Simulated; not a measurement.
# Run report: GeHOF, geometry relaxation

- system: GeHOF
- method: RKS PBE0/def2-SVP

It belongs to a series of runs on one base structure; here: end point B relaxed. Figures and captions count atoms from 1; the log counts them from 0 in places.

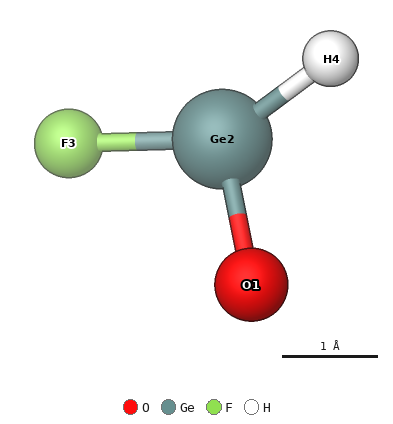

The structure as given in the input (ball-and-stick view, seen at a tilt; atoms are numbered from 1 in the order of the input). Sticks mark near contacts.

### The input
```yaml
crystal:
  periodic: [false, false, false]
  atoms:
    - { symbol: O, position_ang: [-0.8416, 0.3042, -0.6024] }
    - { symbol: Ge, position_ang: [-0.2435, -0.4608, 0.843] }
    - { symbol: F, position_ang: [1.3531, -1.0348, 0.5039] }
    - { symbol: H, position_ang: [-1.22774, 0.07102, 1.88671] }
basis:
  gaussian: { orbitals: def2-SVP }
hamiltonian:
  xc: pbe0
relax:
  f_tol: 0.02
  max_steps: 50
output:
  orbitals: {}
```

Machine: 1 thread of Arm Neoverse V2, 24 GiB of memory available, shared host.

Launched with:
```bash
dft run input.yaml --threads 1 --pin off --max-ram 2048MiB --backend cpu --events-out ev --progress --plain --runs-dir out
```

### Log
```
The last accepted step is kept in [file] (removed where the run ends without a failure and the disk answers)
Engine: dft, aarch64-unknown-linux-gnu
Functional definition: PBE0
  parameter a = 0.25
  parameter kappa = 0.804
  parameter beta = 0.06672455060314922
  exchange = (1 - a)*pbe_x(kappa = kappa, mu = beta*pi^2/3) + a*exact_x
  correlation = pbe_c(beta = beta)
668 factors; integrals over basis functions are off by at most 2.8e-4 eV
mean field evaluation 1: about -61263.3460 eV, gradient 7.1e1 eV
mean field evaluation 2: about -61117.5231 eV, gradient 1.9e2 eV
mean field evaluation 4: about -61273.1224 eV, gradient 1.9e1 eV
mean field evaluation 8: about -61273.9017 eV, gradient 3.0e-1 eV
mean field evaluation 16: about -61273.9111 eV, gradient 3.1e-5 eV
mean field -61273.91107511 eV, -2251.7746990615 hartree, gradient 3.1e-5 eV, S^2 0.000000; 0 other end points of the search recorded, 0 dependent functions left out
the calculation of the forces begins
reference -61273.91109384 eV, -2251.7746997500 hartree; 25, 25 occupied and 40, 40 virtual orbitals, 668 factors
relax step   1: F+E_penalty+E_count = -61273.91107511 eV  Δ(F+E_penalty+E_count) = +0.000e0 eV  max|allowed force component| = 5.271e0 eV/Å  Δτ_max = 0.0000 Å  (29 SCF iters, accepted)
these checks for a lower state are left out or cut short: starts, cluster_reference, orbital_swaps, neighbouring_geometries, increment
668 factors; integrals over basis functions are off by at most 3.5e-4 eV
mean field -61274.76122704 eV, -2251.8059415690 hartree, gradient 1.7e-5 eV, S^2 0.000000; 0 other end points of the search recorded, 0 dependent functions left out
the calculation of the forces begins
reference -61274.76124601 eV, -2251.8059422660 hartree; 25, 25 occupied and 40, 40 virtual orbitals, 668 factors
relax step   2: F+E_penalty+E_count = -61274.76122704 eV  Δ(F+E_penalty+E_count) = -8.502e-1 eV  max|allowed force component| = 2.568e0 eV/Å  Δτ_max = 0.1946 Å  (37 SCF iters, accepted)
these checks for a lower state are left out or cut short: starts, cluster_reference, orbital_swaps, neighbouring_geometries, increment
668 factors; integrals over basis functions are off by at most 3.7e-4 eV
mean field evaluation 32: about -61274.9838 eV, gradient 1.5e-5 eV
mean field -61274.98377388 eV, -2251.8141200145 hartree, gradient 1.5e-5 eV, S^2 0.000000; 0 other end points of the search recorded, 0 dependent functions left out
the calculation of the forces begins
reference -61274.98379307 eV, -2251.8141207197 hartree; 25, 25 occupied and 40, 40 virtual orbitals, 668 factors
relax step   3: F+E_penalty+E_count = -61274.98377388 eV  Δ(F+E_penalty+E_count) = -2.225e-1 eV  max|allowed force component| = 1.681e0 eV/Å  Δτ_max = 0.1921 Å  (36 SCF iters, accepted)
these checks for a lower state are left out or cut short: starts, cluster_reference, orbital_swaps, neighbouring_geometries, increment
668 factors; integrals over basis functions are off by at most 3.6e-4 eV
mean field -61275.16620205 eV, -2251.8208241258 hartree, gradient 2.1e-5 eV, S^2 0.000000; 0 other end points of the search recorded, 0 dependent functions left out
the calculation of the forces begins
reference -61275.16622118 eV, -2251.8208248290 hartree; 25, 25 occupied and 40, 40 virtual orbitals, 668 factors
relax step   4: F+E_penalty+E_count = -61275.16620205 eV  Δ(F+E_penalty+E_count) = -1.824e-1 eV  max|allowed force component| = 7.586e-1 eV/Å  Δτ_max = 0.0649 Å  (29 SCF iters, accepted)
these checks for a lower state are left out or cut short: starts, cluster_reference, orbital_swaps, neighbouring_geometries, increment
668 factors; integrals over basis functions are off by at most 3.3e-4 eV
mean field -61275.20248180 eV, -2251.8221573822 hartree, gradient 1.6e-5 eV, S^2 0.000000; 0 other end points of the search recorded, 0 dependent functions left out
the calculation of the forces begins
reference -61275.20250091 eV, -2251.8221580845 hartree; 25, 25 occupied and 40, 40 virtual orbitals, 668 factors
relax step   5: F+E_penalty+E_count = -61275.20248180 eV  Δ(F+E_penalty+E_count) = -3.628e-2 eV  max|allowed force component| = 3.353e-1 eV/Å  Δτ_max = 0.0495 Å  (30 SCF iters, accepted)
these checks for a lower state are left out or cut short: starts, cluster_reference, orbital_swaps, neighbouring_geometries, increment
668 factors; integrals over basis functions are off by at most 3.2e-4 eV
mean field -61275.20880607 eV, -2251.8223897949 hartree, gradient 1.1e-5 eV, S^2 0.000000; 0 other end points of the search recorded, 0 dependent functions left out
the calculation of the forces begins
reference -61275.20882518 eV, -2251.8223904971 hartree; 25, 25 occupied and 40, 40 virtual orbitals, 668 factors
relax step   6: F+E_penalty+E_count = -61275.20880607 eV  Δ(F+E_penalty+E_count) = -6.324e-3 eV  max|allowed force component| = 1.571e-2 eV/Å  Δτ_max = 0.0183 Å  (30 SCF iters, accepted)
668 factors; integrals over basis functions are off by at most 3.2e-4 eV
mean field evaluation 64: about -61275.1990 eV, gradient 8.9e-2 eV
```

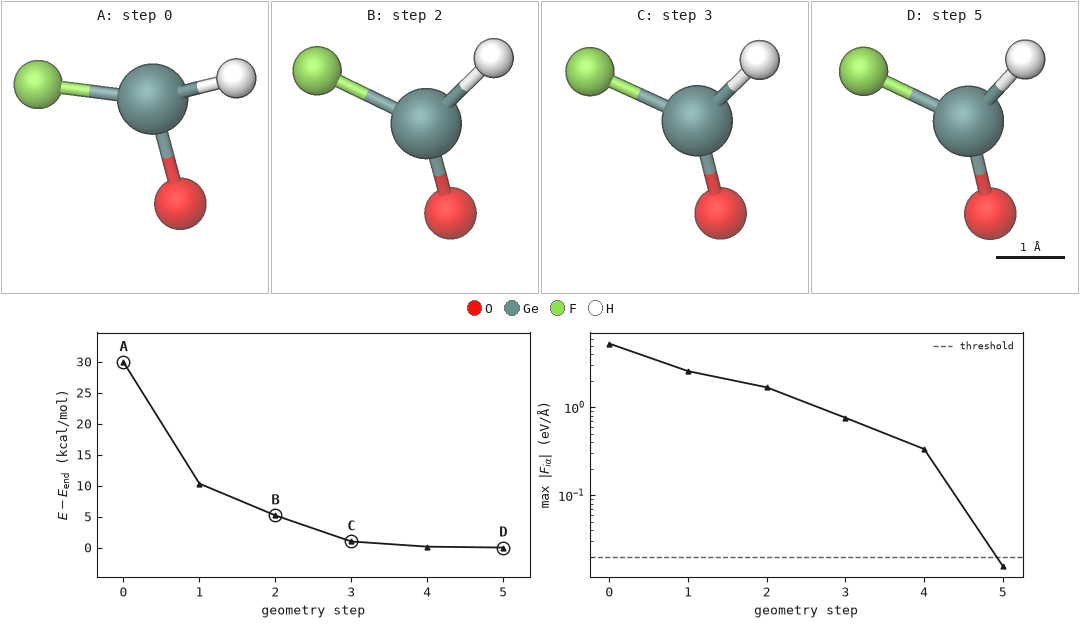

Frames of the relaxation (ball-and-stick view, seen at a tilt) above the curves, on which the letters mark them (the first geometry is step 0 here and step 1 in the log).

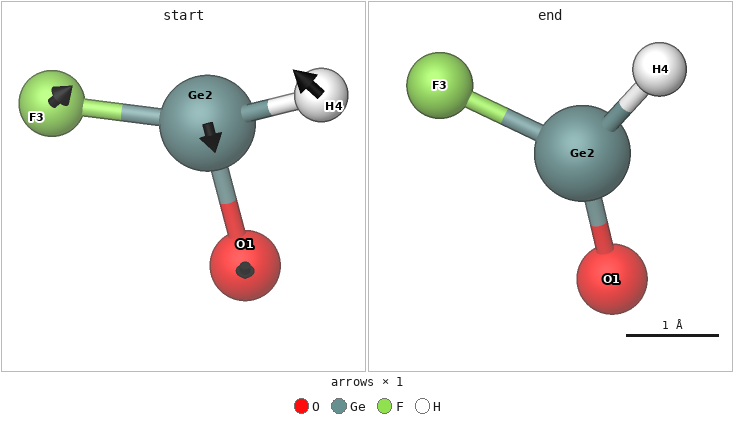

Before (left) and after (right) the relaxation, at one scale (ball-and-stick view, seen at a tilt). The black arrows give the displacements, at true length. The atom that moves furthest after the best rigid fit is H4 (0.42 Å). By element the largest moves are H 0.42 Å, Ge 0.34 Å, F 0.34 Å, O 0.22 Å. Distances before and after: O1–Ge2 1.741 → 1.622 Å. Among the angles that change: F3–Ge2–H4 147.4° → 104.5°, O1–Ge2–H4 101.1° → 133.0°, O1–Ge2–F3 107.5° → 122.6°. After 5 geometry steps the energy has fallen by 29.9 kcal/mol. Largest force component: 5.3 eV/Å at the start, 0.016 eV/Å at the end. (Atoms are counted from 1 in the order of the input.)

```
mean field -61275.20880607 eV, -2251.8223897949 hartree, gradient 1.1e-5 eV, S^2 0.000000; 1 other end points of the search recorded, 0 dependent functions left out
the calculation of the forces begins
reference -61275.20882518 eV, -2251.8223904971 hartree; 25, 25 occupied and 40, 40 virtual orbitals, 668 factors
Total energy: -61275.20882518 eV, -2251.8223904971 hartree
Atom 0 at    -0.865896     0.315826    -0.819461 Å, force     0.006153    -0.005893     0.012206 eV/Å
Atom 1 at    -0.338649    -0.221070     0.617038 Å, force    -0.006782     0.007596    -0.015712 eV/Å
Atom 2 at     1.169549    -1.046831     0.806310 Å, force    -0.011867     0.004612     0.007174 eV/Å
Atom 3 at    -0.924743    -0.168305     2.027323 Å, force     0.012495    -0.006314    -0.003668 eV/Å
Dipole moment:    -0.130226    -0.055375     0.682789 e Å
```

### Trajectory as extended XYZ (Å, eV, eV/Å), 6 frames, from step=1 to step=6
```
4
Properties=species:S:1:pos:R:3:forces:R:3 step=1 energy=-61273.91108
O    -0.8416    0.3042   -0.6024    1.1370  -1.9023   3.0638
Ge   -0.2435   -0.4608    0.8430   -1.8739   2.8839  -5.2708
F     1.3531   -1.0348    0.5039    0.0505  -0.3479   1.1858
H    -1.2277    0.0710    1.8867    0.6864  -0.6337   1.0211
4
Properties=species:S:1:pos:R:3:forces:R:3 step=2 energy=-61274.76123
O    -0.8656    0.2927   -0.7057    0.7935  -0.7680   1.7175
Ge   -0.2526   -0.2990    0.7352   -1.0120   1.0828  -2.5679
F     1.3155   -1.0802    0.6092   -0.8185   0.2542   0.8435
H    -1.1570   -0.0338    1.9926    1.0370  -0.5690   0.0069
4
Properties=species:S:1:pos:R:3:forces:R:3 step=3 energy=-61274.98377
O    -0.8809    0.3010   -0.8182    0.0273   0.1710  -0.1959
Ge   -0.2980   -0.1775    0.6131    0.6704  -1.1870   1.5225
F     1.2532   -1.0971    0.7489   -1.6811   1.0654   0.0403
H    -1.0340   -0.1468    2.0874    0.9835  -0.0493  -1.3669
4
Properties=species:S:1:pos:R:3:forces:R:3 step=4 energy=-61275.16620
O    -0.8732    0.3150   -0.8102    0.1809  -0.1295   0.3437
Ge   -0.3189   -0.2234    0.6253    0.1040  -0.1533   0.1219
F     1.2165   -1.0664    0.7703   -0.7586   0.4045   0.0836
H    -0.9842   -0.1455    2.0458    0.4737  -0.1216  -0.5492
4
Properties=species:S:1:pos:R:3:forces:R:3 step=5 energy=-61275.20248
O    -0.8690    0.3169   -0.8219    0.0611  -0.0431   0.1201
Ge   -0.3346   -0.2189    0.6152    0.1031  -0.1143   0.1711
F     1.1832   -1.0536    0.8001   -0.3353   0.1856  -0.0086
H    -0.9393   -0.1648    2.0378    0.1711  -0.0282  -0.2826
4
Properties=species:S:1:pos:R:3:forces:R:3 step=6 energy=-61275.20881
O    -0.8659    0.3158   -0.8195    0.0062  -0.0059   0.0122
Ge   -0.3386   -0.2211    0.6170   -0.0068   0.0076  -0.0157
F     1.1695   -1.0468    0.8063   -0.0119   0.0046   0.0072
H    -0.9247   -0.1683    2.0273    0.0125  -0.0063  -0.0037
```

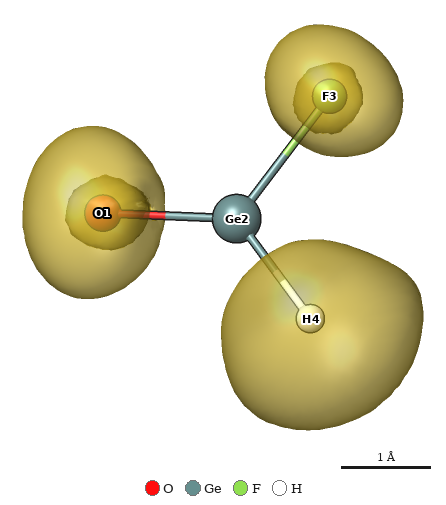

Isosurface of the electron localisation function at 0.75 (yellow), seen at a tilt. Only the valence region is drawn (cores and ρ < 0.01 e/Å³ removed). Values along some short contacts: Ge–O (1.62 Å): the ELF peaks at about 0.75 in the valence shell of O, 0.5 Å from its nucleus, and is about 0.35 at the midpoint. Ge–F (1.73 Å): the ELF peaks at about 0.80 in the valence shell of F, 0.5 Å from its nucleus, and is about 0.25 at the midpoint.

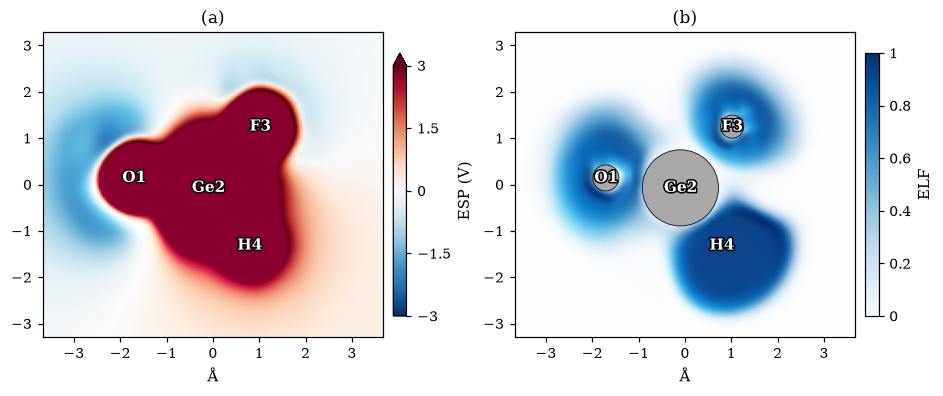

(a) molecular electrostatic potential; (b) ELF on the molecular plane. Grey discs, where drawn, cover atomic cores. The section cuts through O, Ge, F and H sites. Ge–O (1.62 Å): the ELF peaks at about 0.75 in the valence shell of O, 0.5 Å from its nucleus, and is about 0.35 at the midpoint. Ge–F (1.73 Å): the ELF peaks at about 0.80 in the valence shell of F, 0.5 Å from its nucleus, and is about 0.25 at the midpoint. Ge–H (1.53 Å): the ELF climbs to about 1 towards the hydrogen, as it does in any bond to H.

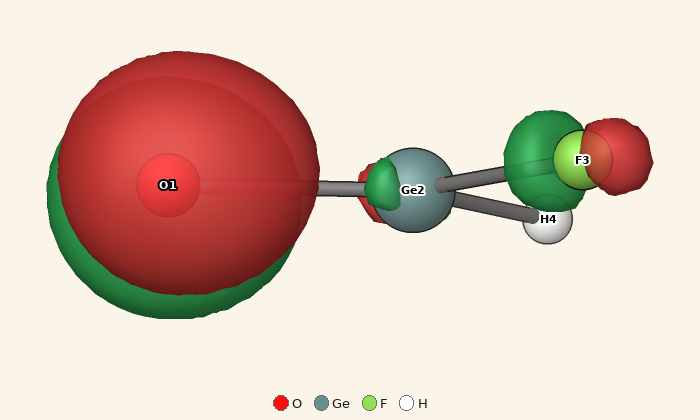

The HOMO at ±0.2 Å⁻³ᐟ² (green and red are the two phases), seen from the side. Its energy is −8.51 eV.

### Key numbers

```csv
quantity,value
outcome,converged
total energy,−61275.2088 eV
mean-field energy,−61275.2088 eV
largest force (length of the vector) at the end,0.019 eV/Å
wall time,11 s
peak memory,0.13 GiB
```
